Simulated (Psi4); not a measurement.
**Single-point calculation, with input and output: TiCl₂F₂**

The run: single-point calculation of TiCl₂F₂. Method and program: TPSSh/def2-SVP, RKS (Psi4 1.11).

The geometry comes from this level: PBE0-D4/def2-TZVP.

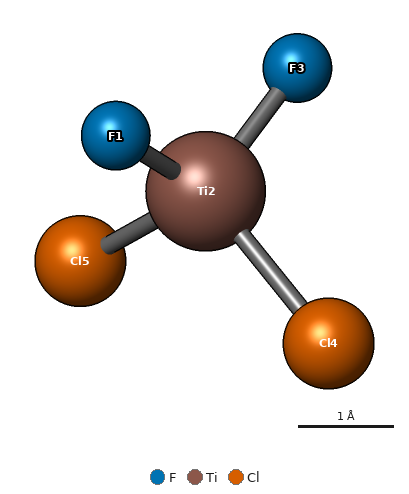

*The structure as given in the input (ball-and-stick view, seen at a tilt; atoms are numbered from 1 in the order of the input). Sticks mark near contacts.*

Bond lengths as drawn: Cl–Ti 2.17 Å and F–Ti 1.73 Å.

## Key numbers

| quantity | value |
| --- | --- |
| outcome | converged |
| total energy | −1969.331426 hartree |
| basis functions | 95 |
| HOMO | −9.03 eV |
| LUMO | −4.11 eV |
| dipole moment | 0.01 D |
| hardware | 1 thread of Intel Xeon @ 2.50GHz (Skylake/Cascade Lake), 64 GiB of memory available, shared host |
| wall time | 12 s |
| peak memory | 0.78 GiB |

## Input file (calc.py)
```python
import psi4

psi4.set_memory(1600000000)
psi4.set_num_threads(1)
psi4.set_output_file('cl2f2ti.out', False)

molecule = psi4.geometry("""
0 1
F     -0.136700    -0.246700     1.769300
Ti     0.055200    -0.056400     0.057100
F      1.386100    -1.030000    -0.477000
Cl    -1.758200    -0.694200    -0.949800
Cl     0.453600     2.027300    -0.399500
symmetry c1
""")

psi4.set_options({
    'basis': 'def2-SVP',
    'reference': 'rks',
    'scf_type': 'df',
    'scf_initial_accelerator': 'none',
})

energy_value, wavefunction = psi4.energy('TPSSH', molecule=molecule, return_wfn=True)
print(f'total energy {energy_value:.8f} hartree = {energy_value * 27.211386:.5f} eV')
for k, v in sorted(psi4.core.scalar_variables().items()):
    print(f'{k:45s} {v:18.10f}')
```

Launched with:
```bash
python calc.py
```

## What the program printed
```
Psi4 1.11 release

   => Loading Basis Set <=

    Name: DEF2-SVP
    Role: ORBITAL
    Keyword: BASIS

         ---------------------------------------------------------
                                   SCF
                              RKS Reference
                        1 Threads,   1525 MiB Core
         ---------------------------------------------------------

  ==> Geometry <==

    Molecular point group: c1
    Full point group: C1

    Geometry (in Angstrom), charge = 0, multiplicity = 1:

       Center              X                  Y                   Z               Mass
    ------------   -----------------  -----------------  -----------------  -----------------
         F           -0.013292692460    -0.372804329269     1.896921862251    18.998403162730
         TI           0.178607307540    -0.182504329269     0.184721862251    47.947941980000
         F            1.509507307540    -1.156104329269    -0.349378137749    18.998403162730
         CL          -1.634792692460    -0.820304329269    -0.822178137749    34.968852682000
         CL           0.577007307540     1.901195670731    -0.271878137749    34.968852682000

  Running in c1 symmetry.

  Rotational constants: A =      0.08117  B =      0.05693  C =      0.04786 [cm^-1]
  Rotational constants: A =   2433.33659  B =   1706.68671  C =   1434.79426 [MHz]
  Nuclear repulsion =  462.845127802767365

  Charge       = 0
  Multiplicity = 1
  Electrons    = 74
  Nalpha       = 37
  Nbeta        = 37

  ==> Algorithm <==

  SCF Algorithm Type is DF.
  DIIS enabled.
  MOM disabled.
  Fractional occupation disabled.
  Guess Type is SAD.
  Energy threshold   = 1.00e-06
  Density threshold  = 1.00e-06
  Integral threshold = 1.00e-12

  ==> Primary Basis <==

  Basis Set: DEF2-SVP
    Blend: DEF2-SVP
    Number of shells: 39
    Number of basis functions: 95
    Number of Cartesian functions: 104
    Spherical Harmonics?: true
    Max angular momentum: 3

  ==> DFT Potential <==

   => LibXC <=

    Version 7.1.2

   => Composite Functional: TPSSH <=

    TPSSh Hyb-GGA Exchange-Correlation Functional

    Deriv               =              1
    GGA                 =           TRUE
    Meta                =           TRUE

    Exchange Hybrid     =           TRUE
    MP2 Hybrid          =          FALSE

   => Exchange Functionals <=

    0.9000   Tao, Perdew, Staroverov & Scuseria

   => Exact (HF) Exchange <=

    0.1000               HF

   => Correlation Functionals <=

    1.0000   Tao, Perdew, Staroverov & Scuseria

   => LibXC Density Thresholds  <==

    XC_HYB_MGGA_XC_TPSSH:  1.00E-15

   => Molecular Quadrature <=

    Radial Scheme          =       TREUTLER
    Pruning Scheme         =           NONE
    Nuclear Scheme         =       TREUTLER

    Blocking Scheme        =         OCTREE
    BS radius alpha        =              1
    Pruning alpha          =              1
    Radial Points          =             75
    Spherical Points       =            302
    Total Points           =         109536
    Total Blocks           =            919
    Max Points             =            256
    Max Functions          =             90
    Weights Tolerance      =       1.00E-15

   => Loading Basis Set <=

    Name: (DEF2-SVP AUX)
    Role: JKFIT
    Keyword: DF_BASIS_SCF

  ==> Integral Setup <==

  DFHelper Memory: AOs need 0.049 GiB; user supplied 0.614 GiB.
  SCF_SUBTYPE=INCORE selected. In-core MEM_DF algorithm will be used.
  Using in-core AOs.

  ==> MemDFJK: Density-Fitted J/K Matrices <==

    J tasked:                   Yes
    K tasked:                   Yes
    wK tasked:                   No
    Memory [MiB]:               628
    Algorithm:                 Core
    Schwarz Cutoff:           1E-12
    Mask sparsity (%):       6.2493
    Fitting Condition:        1E-10

   => Auxiliary Basis Set <=

  Basis Set: (DEF2-SVP AUX)
    Blend: DEF2-UNIVERSAL-JKFIT
    Number of shells: 184
    Number of basis functions: 674
    Number of Cartesian functions: 873
    Spherical Harmonics?: true
    Max angular momentum: 6

  Cached 100.0% of DFT collocation blocks in 0.504 [GiB].

  Minimum eigenvalue in the overlap matrix is 1.7647248700E-02.
  Reciprocal condition number of the overlap matrix is 5.3543717834E-03.
    Using symmetric orthogonalization.

  ==> Pre-Iterations <==

  SCF Guess: Superposition of Atomic Densities via on-the-fly atomic UHF (no occupation information).

   -------------------------
    Irrep   Nso     Nmo
   -------------------------
     A         95      95
   -------------------------
    Total      95      95
   -------------------------

  ==> Iterations <==

                           Total Energy        Delta E     RMS |[F,P]|

   @DF-RKS iter SAD: -1968.47641126756957   -1.96848e+03   0.00000e+00
   @DF-RKS iter   1: -1969.06342270426421   -5.87011e-01   8.32845e-03 DIIS
   @DF-RKS iter   2: -1958.03962681602343    1.10238e+01   6.00389e-02 DIIS
   @DF-RKS iter   3: -1969.18493810903851   -1.11453e+01   6.57016e-03 DIIS
   @DF-RKS iter   4: -1969.31964846404981   -1.34710e-01   1.77437e-03 DIIS
   @DF-RKS iter   5: -1969.32681839481779   -7.16993e-03   1.03490e-03 DIIS
   @DF-RKS iter   6: -1969.33133379561264   -4.51540e-03   1.68958e-04 DIIS
   @DF-RKS iter   7: -1969.33141562121409   -8.18256e-05   4.69495e-05 DIIS
   @DF-RKS iter   8: -1969.33142403859506   -8.41738e-06   2.19458e-05 DIIS
   @DF-RKS iter   9: -1969.33142593137427   -1.89278e-06   3.95530e-06 DIIS
   @DF-RKS iter  10: -1969.33142598999916   -5.86249e-08   1.22563e-06 DIIS
   @DF-RKS iter  11: -1969.33142599641133   -6.41217e-09   4.86174e-07 DIIS
  Energy and wave function converged.

  ==> Post-Iterations <==

   Electrons on quadrature grid:
      Ntotal   =   74.0000223455 ; deviation = 2.235e-05

    Orbital Energies [Eh]
    ---------------------

    Doubly Occupied:

       1A   -178.806180     2A   -101.375432     3A   -101.375387
       4A    -24.638055     5A    -24.638036     6A    -19.919577
       7A    -16.617769     8A    -16.617175     9A    -16.616862
      10A     -9.403132    11A     -9.403109    12A     -7.153841
      13A     -7.153832    14A     -7.150798    15A     -7.150793
      16A     -7.150510    17A     -7.150501    18A     -2.453615
      19A     -1.582525    20A     -1.575172    21A     -1.567827
      22A     -1.133068    23A     -1.125307    24A     -0.809697
      25A     -0.804123    26A     -0.468217    27A     -0.465620
      28A     -0.446590    29A     -0.445237    30A     -0.440004
      31A     -0.420144    32A     -0.391817    33A     -0.383427
      34A     -0.363040    35A     -0.345997    36A     -0.342180
      37A     -0.331893

    Virtual:

      38A     -0.151171    39A     -0.148296    40A     -0.122998
      41A     -0.106767    42A     -0.094973    43A     -0.007156
      44A      0.143319    45A      0.155468    46A      0.164095
      47A      0.173607    48A      0.467296    49A      0.473924
      50A      0.501888    51A      0.524504    52A      0.556347
      53A      0.585581    54A      0.599397    55A      0.692411
      56A      0.707764    57A      0.718777    58A      0.722859
      59A      0.724423    60A      0.792078    61A      0.797078
      62A      0.808888    63A      0.845312    64A      0.891452
      65A      0.919313    66A      0.935889    67A      0.940249
      68A      1.017323    69A      1.071665    70A      1.095321
      71A      1.117974    72A      1.178501    73A      1.202654
      74A      1.276317    75A      1.398163    76A      1.411386
      77A      1.492171    78A      1.520284    79A      1.539946
      80A      1.583529    81A      1.584282    82A      1.649464
      83A      1.670733    84A      1.674786    85A      1.810501
      86A      3.026670    87A      3.028019    88A      3.047243
      89A      3.054593    90A      3.080793    91A      3.128825
      92A      3.219320    93A      3.257399    94A      3.257736
      95A      3.286731

    Final Occupation by Irrep:
              A
    DOCC [    37 ]
    NA   [    37 ]
    NB   [    37 ]

  @DF-RKS Final Energy: -1969.33142599641133

   => Energetics <=

    Nuclear Repulsion Energy =            462.8451278027673652
    One-Electron Energy =               -3634.4914666688978286
    Two-Electron Energy =                1310.2495925972261830
    DFT Exchange-Correlation Energy =    -107.9346797275070031
    Empirical Dispersion Energy =           0.0000000000000000
    VV10 Nonlocal Energy =                  0.0000000000000000
    Total Energy =                      -1969.3314259964113262

Computation Completed

Properties will be evaluated at   0.000000,   0.000000,   0.000000 [a0]

Properties computed using the SCF density matrix

 Multipole Moments:

 ------------------------------------------------------------------------------------
     Multipole            Electronic (a.u.)      Nuclear  (a.u.)        Total (a.u.)
 ------------------------------------------------------------------------------------

 L = 1.  Multiply by 2.5417464519 to convert [e a0] to [Debye]
 Dipole X            :          1.1070313           -1.1093812           -0.0023499
 Dipole Y            :         -1.1311684            1.1336082            0.0024398
 Dipole Z            :          1.1448417           -1.1474081           -0.0025664
 Magnitude           :                                                    0.0042498

 ------------------------------------------------------------------------------------

	total time  =         11 seconds =       0.18 minutes
```

## Standard output
```
total energy -1969.33142600 hartree = -53588.23759 eV
CURRENT ENERGY                                  -1969.3314259964
CURRENT REFERENCE ENERGY                        -1969.3314259964
DD SOLVATION ENERGY                                 0.0000000000
DFT FUNCTIONAL TOTAL ENERGY                     -1969.3314259964
DFT TOTAL ENERGY                                -1969.3314259964
DFT VV10 ENERGY                                     0.0000000000
DFT XC ENERGY                                    -107.9346797275
GRID ELECTRONS ALPHA                               37.0000111727
GRID ELECTRONS BETA                                37.0000111727
GRID ELECTRONS TOTAL                               74.0000223455
NUCLEAR REPULSION ENERGY                          462.8451278028
ONE-ELECTRON ENERGY                             -3634.4914666689
PCM POLARIZATION ENERGY                             0.0000000000
PE ENERGY                                           0.0000000000
SCF ITERATION ENERGY                            -1969.3314259964
SCF ITERATIONS                                     11.0000000000
SCF TOTAL ENERGY                                -1969.3314259964
TWO-ELECTRON ENERGY                              1310.2495925972
XC GRID RADIAL POINTS                              75.0000000000
XC GRID SPHERICAL POINTS                          302.0000000000
XC GRID TOTAL POINTS                           109536.0000000000
```

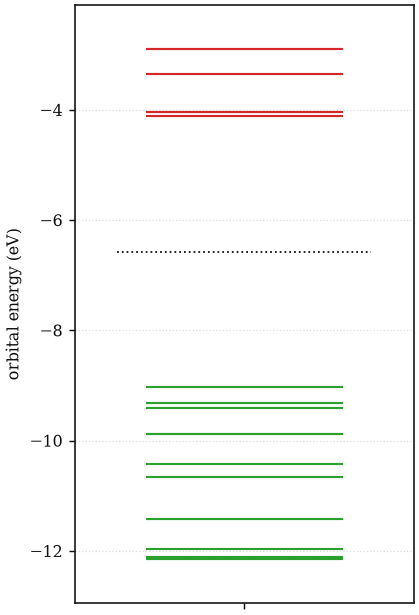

*Orbital energies near the frontier; the dotted line parts filled from empty levels, and levels within 0.02 eV of each other stand side by side.*

Highest filled −9.03 eV, lowest empty −4.11 eV, 4.92 eV apart.
